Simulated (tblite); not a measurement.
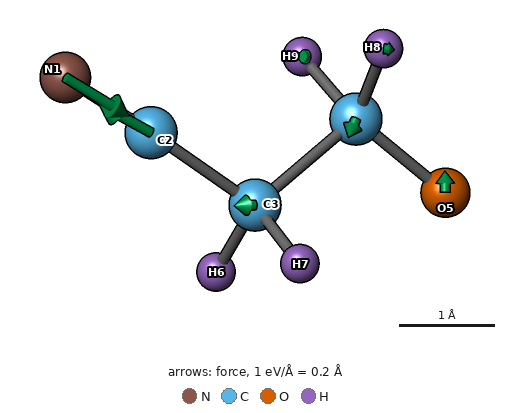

Starting geometry of C3H4NO (multiplicity 2) with the computed forces as green arrows. The picture is a ball-and-stick view, seen at a tilt.

Theory: GFN2-xTB geometry optimisation, gas phase (tblite 0.8.0). 

> Is this structure relaxed? If not, where do the atoms go?

It isn't relaxed: the largest force vector, on the N atom, is 4.41 eV/Å. The final displacements follow the starting forces only in part (cosine between the two patterns 0.42). Over 25 geometry steps the energy falls by 0.276 eV. The largest move after the best rigid fit is that of the O atom, 0.15 Å. By element the largest moves are O 0.15 Å, N 0.07 Å, C 0.06 Å, H 0.04 Å. Among the contacts that change: C–N 1.181 → 1.143 Å, C–C 1.456 → 1.437 Å, C–O 1.315 → 1.301 Å, C–H 1.110 → 1.122 Å. Bond angles that change, for instance: C–C–O 108.0° → 116.7°, O–C–H 118.9° → 110.3°, O–C–H 117.8° → 110.3°.

Cost: the GFN2-xTB geometry optimisation behind this (9 atoms in its input) took 0.12 s of wall time on one thread of Arm Neoverse N1, with a peak memory of 0.18 GiB. The host was shared, so the time is rough.
